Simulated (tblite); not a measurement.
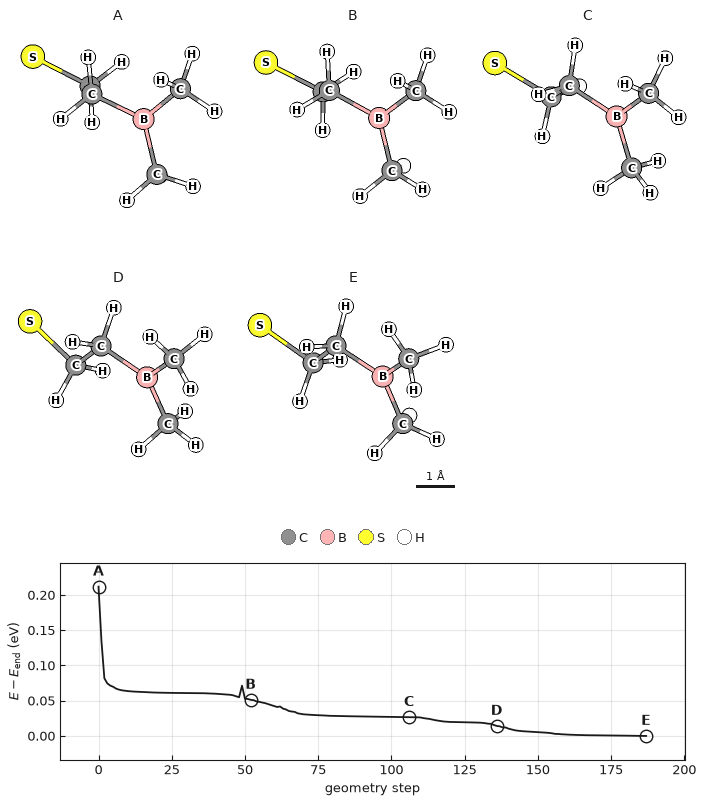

Frames of a relaxation of C4H10BS (multiplicity 2), marked on the history of the run. Style: ball-and-stick. Shown from a free direction.

Method: tblite 0.8.0, GFN2-xTB geometry optimisation, gas phase. 

> What happens along the run?

An H atom moves most after the best rigid fit: 1.32 Å. By element the largest moves are H 1.32 Å, C 0.56 Å, S 0.28 Å, B 0.17 Å. Among the contacts that change: C–H 1.121 → 1.089 Å, C–S 1.780 → 1.803 Å, B–C 1.596 → 1.575 Å, C–C 1.542 → 1.525 Å. Among the angles between lasting bonds that change: B–C–C 111.1° → 116.6°, B–C–H 109.2° → 114.5°, H–C–H 109.9° → 104.8°. Among other motions, groups turn about B–C by about 60°, B–C by about 50°. After 187 geometry steps the energy has fallen by 0.212 eV. From step 0 to 52: an H atom moves most (0.46 Å), energy −0.161 eV. From step 52 to 106: an H atom moves most (0.60 Å), energy −0.025 eV. From step 106 to 136: an H atom moves most (0.67 Å), energy −0.013 eV. From step 136 to 187: H atoms move most (0.35 Å), energy −0.014 eV.

```
step  E − E(0), eV
   0        0.0000
   1       -0.0768
   2       -0.1300
   3       -0.1373
   4       -0.1404
   5       -0.1421
   6       -0.1447
   7       -0.1462
   8       -0.1471
   9       -0.1477
  10       -0.1482
  19       -0.1503
  29       -0.1509
  38       -0.1516
  47       -0.1556
  57       -0.1655
  66       -0.1772
  75       -0.1824
  85       -0.1839
  94       -0.1845
 103       -0.1849
 112       -0.1872
 122       -0.1922
 131       -0.1933
 140       -0.2015
 150       -0.2066
 159       -0.2096
 168       -0.2109
 178       -0.2113
 187       -0.2119
```

The GFN2-xTB geometry optimisation behind this (16 atoms in its input) needed 0.79 s (wall time) on one thread of AMD EPYC 9R45, with a peak memory of 0.18 GiB. The host was shared with other jobs.
